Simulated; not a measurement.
**Abstraction of F: SnH2F2 + CHFI → SnH2F + CHF2I**

Species: SnH2F2 `[F][SnH2][F]`, singlet; CHFI `F[CH]I`, doublet; SnH2F `[F][SnH2]`, doublet; CHF2I (difluoroiodomethane) `FC(F)I`, singlet. A radical takes F: the energy is the difference in strength between the Sn–F bond broken and the C–F bond made.

Shapes, held fixed at every level: PBE0-D4/def2-TZVP. Programs: an electronic-structure code. The zero-point and thermal change to 298 K, harmonic and unscaled (PBE0-D4/def2-TZVP), is +4.5 kJ/mol.

```tsv
level	kind	ΔH(298 K) (kJ/mol)	less CCSD(T)/def2-TZVPP
HF/def2-SVP	Hartree–Fock	+11.6	-0.3
r2SCAN-D4/def2-TZVPP	meta-GGA	+11.4	-0.5
B3LYP-D4/def2-TZVPP	global hybrid	+8.7	-3.2
BHLYP-D4/def2-TZVPP	global hybrid	+14.8	+2.9
wB97X-V/def2-TZVPP	range-separated hybrid	+14.7	+2.8
CCSD/def2-SVP	coupled cluster or CI	-0.3	-12.2
CCSD(T)/def2-TZVPP	coupled cluster or CI	+11.9	0.0
```

The highest level, CCSD(T)/def2-TZVPP, gives ΔH(298 K) = +11.9 kJ/mol; the levels span -0.3 to +14.8. They disagree on the sign: 6 of 7 are positive. The column of differences is taken from that level and isn't an error. No measured value is set beside it here. Open shells run unrestricted. For atoms past krypton def2 sets carry core potentials with scalar relativity. Outer-core shells of I, Sn are correlated in most correlated rows, in sets that cover them unevenly.

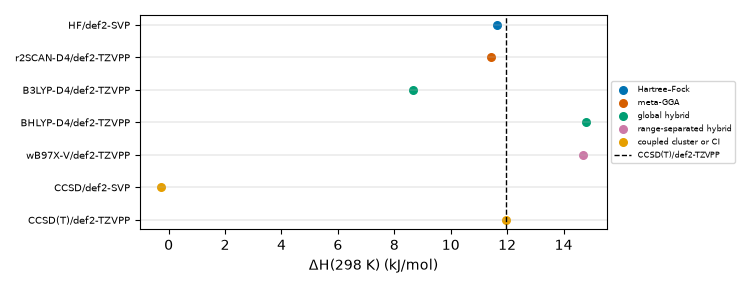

The values of the table, level by level.

Timing: 28 timed runs behind this (inputs of 4 to 5 atoms) took 0.85 to 48 s of wall time each (median 3.1 s), on 2 threads of AMD EPYC 7R13 (where recorded), plus one NVIDIA H100 GPU for one of the runs. Some hosts and some GPUs were shared with other jobs. The program was a development build.
